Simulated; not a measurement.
C₃H₈Si: several calculations on one system

## 1. Relaxation

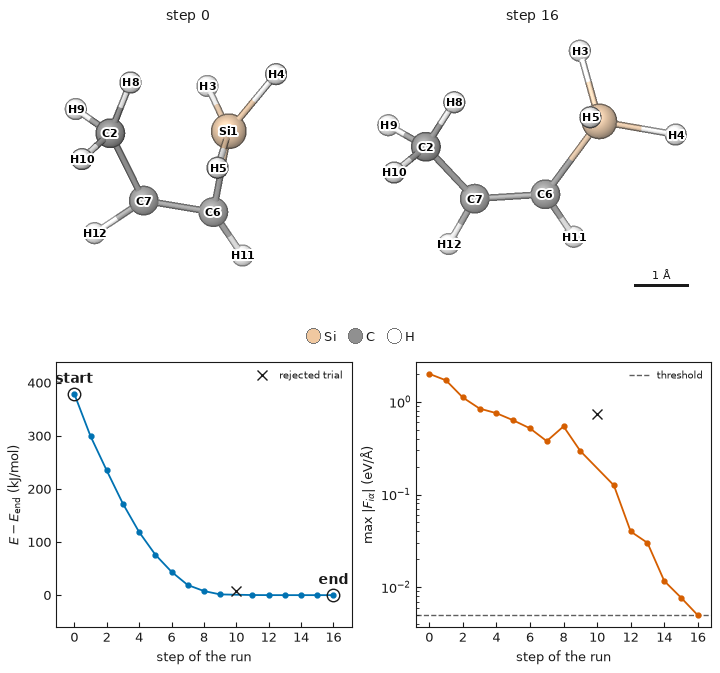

First and last geometry of a relaxation of C3H8Si (started from a transition state, displaced along its imaginary mode), with the history of the run. Style: ball-and-stick. Shown at a tilt.

Level of theory: RKS PBE0-D4/def2-TZVP.

Input
```yaml
crystal:
  periodic: [false, false, false]
  atoms:
    - {symbol: Si, position_ang: [-0.730785, 0.614241, 0.763300]}
    - {symbol: C, position_ang: [0.273975, -1.161214, -0.151615]}
    - {symbol: H, position_ang: [-1.780848, 0.165839, -0.276635]}
    - {symbol: H, position_ang: [-1.709086, 0.564917, 1.911093]}
    - {symbol: H, position_ang: [0.500836, 0.448669, 1.680283]}
    - {symbol: C, position_ang: [0.226643, 1.467250, -0.476311]}
    - {symbol: C, position_ang: [0.686814, 0.253960, -0.837504]}
    - {symbol: H, position_ang: [-0.413208, -1.538152, 0.704092]}
    - {symbol: H, position_ang: [-0.154924, -1.714800, -0.998106]}
    - {symbol: H, position_ang: [1.242624, -1.541571, 0.200532]}
    - {symbol: H, position_ang: [0.428876, 2.496147, -0.860815]}
    - {symbol: H, position_ang: [1.429081, -0.055084, -1.658313]}
basis:
  gaussian: {orbitals: def2-TZVP}
hamiltonian: {xc: pbe0, dispersion: d4}
relax: {f_tol: 0.005, max_steps: 200}
```

What do the curves and the structures tell?

Answer. It converged. After 15 accepted moves (16 points after the start) the energy has fallen by 379.0 kJ/mol. Largest force component: 2 eV/Å at the start, 0.005 eV/Å at the end. The line search rejected the trial step at point 10 of the run, counted from 0. The largest move after the best rigid fit is that of H4, 1.73 Å. Largest moves by element: H 1.73 Å, C 0.60 Å, Si 0.54 Å. Some distances before and after: Si1–C2 2.236 → 3.301 Å, Si1–C7 2.168 → 2.851 Å, Si1–H8 2.177 → 2.784 Å, C2–C7 1.626 → 1.489 Å. Among the angles between lasting bonds that change: H3–Si1–H5 155.6° → 107.4°, H4–Si1–C6 153.2° → 109.0°, Si1–C6–C7 86.5° → 125.3°. The run took roughly 2.6 core-minutes on a shared host.

```csv
step,"E − E(0), kJ/mol","largest force component, eV/Å",note
0,0.00,2.0090,
1,-79.44,1.7080,
2,-144.14,1.1160,
3,-206.72,0.8469,
4,-260.07,0.7554,
5,-302.71,0.6333,
6,-334.91,0.5184,
7,-359.89,0.3772,
8,-371.21,0.5440,
9,-377.60,0.2950,
10,-371.80,0.7434,rejected
11,-378.78,0.1256,
12,-378.93,0.0399,
13,-378.97,0.0301,
14,-378.97,0.0117,
15,-378.97,0.0077,
16,-378.97,0.0050,
```

## 2. Relaxation

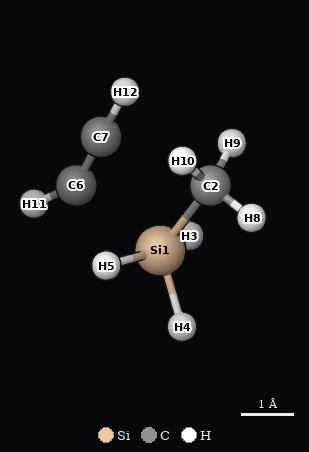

Starting structure of C$_{3}$H$_{8}$Si (started from a transition state, displaced along its imaginary mode). A ball-and-stick model, seen at a tilt.

Method: RKS PBE0-D4/def2-TZVP.

Input
```yaml
crystal:
  periodic: [false, false, false]
  atoms:
    - {symbol: Si, position_ang: [-0.642779, 0.260836, 0.711759]}
    - {symbol: C, position_ang: [0.034903, -1.365696, 0.156686]}
    - {symbol: H, position_ang: [-1.749541, 0.400247, -0.341058]}
    - {symbol: H, position_ang: [-1.653350, 0.384183, 1.872229]}
    - {symbol: H, position_ang: [0.526308, 0.682345, 1.610836]}
    - {symbol: C, position_ang: [0.393649, 1.607470, -0.691306]}
    - {symbol: C, position_ang: [0.933438, 0.675545, -1.185991]}
    - {symbol: H, position_ang: [-0.477680, -2.018209, 0.848656]}
    - {symbol: H, position_ang: [-0.214128, -1.638205, -0.894208]}
    - {symbol: H, position_ang: [1.138424, -1.470551, 0.265809]}
    - {symbol: H, position_ang: [0.277648, 2.690681, -0.712602]}
    - {symbol: H, position_ang: [1.433106, -0.208445, -1.640809]}
basis:
  gaussian: {orbitals: def2-TZVP}
hamiltonian: {xc: pbe0, dispersion: d4}
relax: {f_tol: 0.005, max_steps: 200}
```

> What does the optimiser find from here?

The energy falls by 2.210 eV in 35 accepted moves (39 points after the start). Largest force component: 3.7 eV/Å at the start, 0.0045 eV/Å at the end. The line search rejected the trial steps at points 22, 28, 29, 34 of the run, counted from 0. The atom that moves furthest after the best rigid fit is H12 (1.50 Å). Largest moves by element: H 1.50 Å, C 1.24 Å, Si 0.72 Å. Near-neighbour distances that change, for instance: Si1–C7 2.502 → 4.433 Å, Si1–C6 2.204 → 3.785 Å, Si1–H4 1.544 → 1.489 Å, C7–H12 1.113 → 1.065 Å. Bond angles that change, for instance: H3–Si1–H5 158.0° → 107.8°, C7–C6–H11 145.3° → 180.0°, H3–Si1–H4 92.1° → 108.0°. The run took roughly 5 core-minutes on a shared host.

History of the run:

```csv
step,"E − E(0), eV","largest force component, eV/Å",note
0,0.0000,3.7430,
1,-0.7758,1.6240,
2,-1.4335,2.0690,
3,-1.8906,1.3160,
4,-2.0759,0.5895,
5,-2.1380,0.0952,
6,-2.1475,0.0650,
7,-2.1493,0.0416,
8,-2.1505,0.0621,
9,-2.1514,0.0928,
10,-2.1518,0.0911,
12,-2.1521,0.0262,
13,-2.1521,0.0120,
15,-2.1522,0.0089,
16,-2.1524,0.0106,
18,-2.1531,0.0209,
19,-2.1539,0.0421,
21,-2.1578,0.1075,
22,-2.1555,0.5462,rejected
24,-2.1741,0.1995,
25,-2.1800,0.3641,
27,-2.2050,0.0115,
28,-2.1935,0.4176,rejected
30,-2.2055,0.0092,
31,-2.2071,0.0900,
33,-2.2091,0.0284,
34,-2.2085,0.1377,rejected
36,-2.2100,0.0299,
37,-2.2101,0.0200,
39,-2.2101,0.0045,
```

The structure at the end:

```xyz
12

Si   -1.1595   -0.0076    1.1425
C    -0.2735   -1.4932    0.4374
H    -1.8784    0.7408    0.0750
H    -2.1565   -0.4172    2.1691
H    -0.1974    0.9286    1.7871
C     1.1543    1.7659   -1.2710
C     1.8137    1.0524   -1.9706
H     0.2534   -2.0398    1.2227
H    -0.9801   -2.1766   -0.0386
H     0.4555   -1.1740   -0.3100
H     0.5670    2.3999   -0.6486
H     2.4014    0.4209   -2.5949
```

After the run, drawn alike:

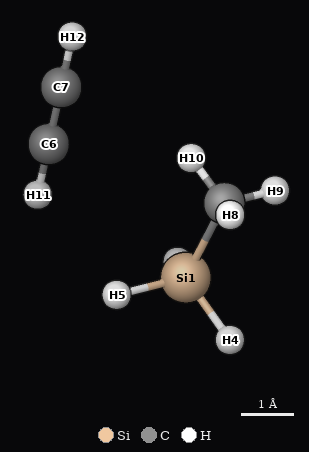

## 3. Reaction

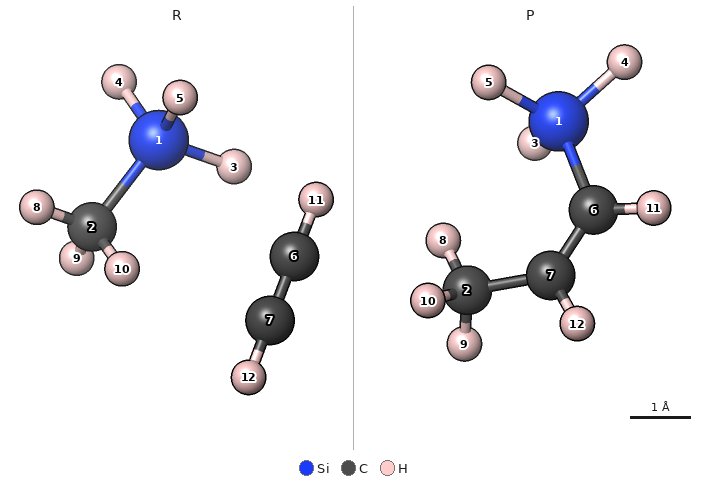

Reactant (R) and product (P) of one elementary step of C$_{3}$H$_{8}$Si. A ball-and-stick model, seen at a tilt.

Stationary points at PBE0-D4/def2-TZVP, single-point energies with CCSD(T)/CBS, r2SCAN-D4, PBE-D4 (def2-TZVPP where no basis is named). The energies are electronic, without zero-point or thermal terms, and both ends are the minima reached downhill from the saddle, with any fragments still in contact. CCSD(T)/CBS stands for a frozen-core estimate: MP2 correlation extrapolated from def2-TZVPP and def2-QZVPP, CCSD(T) minus MP2 from the smaller set.

R:
```xyz
12

Si   -1.1623   -0.0057    1.1396
C    -0.2703   -1.4920    0.4435
H    -1.8807    0.7358    0.0670
H    -2.1607   -0.4136    2.1656
H    -0.2045    0.9361    1.7824
C     1.1524    1.7634   -1.2761
C     1.8156    1.0487   -1.9708
H     0.2561   -2.0336    1.2324
H    -0.9739   -2.1795   -0.0313
H     0.4596   -1.1741   -0.3036
H     0.5619    2.3986   -0.6580
H     2.4067    0.4161   -2.5908
```

P:
```xyz
12

Si   -1.0435    0.9005    1.0982
C     0.6345   -1.4184   -0.5469
H    -2.2089    0.0373    0.7595
H    -1.5499    2.2558    1.4400
H    -0.3994    0.3230    2.3105
C     0.1530    1.0404   -0.3238
C     0.7745    0.0179   -0.9122
H    -0.0595   -1.5725    0.2821
H     0.2780   -2.0023   -1.4015
H     1.6034   -1.8410   -0.2621
H     0.3621    2.0378   -0.7052
H     1.4557    0.2216   -1.7386
```

### Predict the saddle point between them and the barrier.

Counted by bonded pieces, R holds CH₆Si + C₂H₂ and P holds C₃H₈Si. From R over the saddle to P, bonds form: Si1–C6 (3.78 → 1.99 → 1.86 Å), C2–C7 (4.08 → 2.11 → 1.49 Å). A bond breaks: Si1–C2 (1.87 → 2.04 → 3.30 Å). The saddle has one imaginary mode, 639i cm⁻¹. With CCSD(T)/CBS the barrier is 72.8 kcal/mol from R and 107.9 kcal/mol from P, and P lies 35.0 kcal/mol below R.

| level | barrier from R (kcal/mol) | barrier from P (kcal/mol) | P less R (kcal/mol) |
| --- | --- | --- | --- |
| CCSD(T)/CBS | 72.8 | 107.9 | −35.0 |
| r2SCAN-D4 | 63.2 | 102.7 | −39.5 |
| PBE-D4 | 58.2 | 98.4 | −40.2 |

Against CCSD(T)/CBS, r2SCAN-D4 comes closest on the barrier from R (−9.6 kcal/mol) and PBE-D4 misses most (−14.6 kcal/mol).

Saddle geometry:

```xyz
12

Si   -0.6868    0.4375    0.7375
C     0.1544   -1.2635    0.0025
H    -1.7652    0.2830   -0.3088
H    -1.6812    0.4746    1.8917
H     0.5136    0.5655    1.6456
C     0.3101    1.5374   -0.5838
C     0.8101    0.4648   -1.0117
H    -0.4454   -1.7782    0.7764
H    -0.1845   -1.6765   -0.9462
H     1.1905   -1.5061    0.2332
H     0.3533    2.5934   -0.7867
H     1.4311   -0.1318   -1.6496
```

The saddle point in the same view, with dashed sticks for the bonds that form or break:

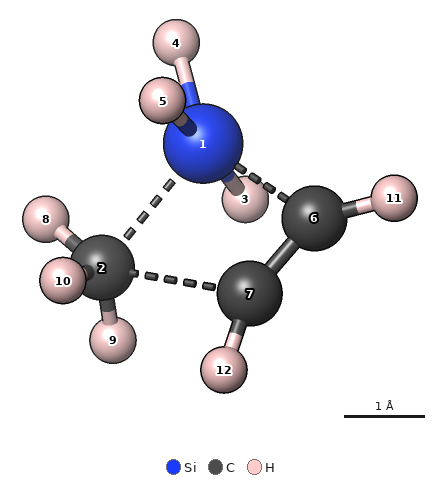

Limits of the set-up: the start holds two separate molecules, 2.9 Å apart at their closest, whose relative position is a soft coordinate.
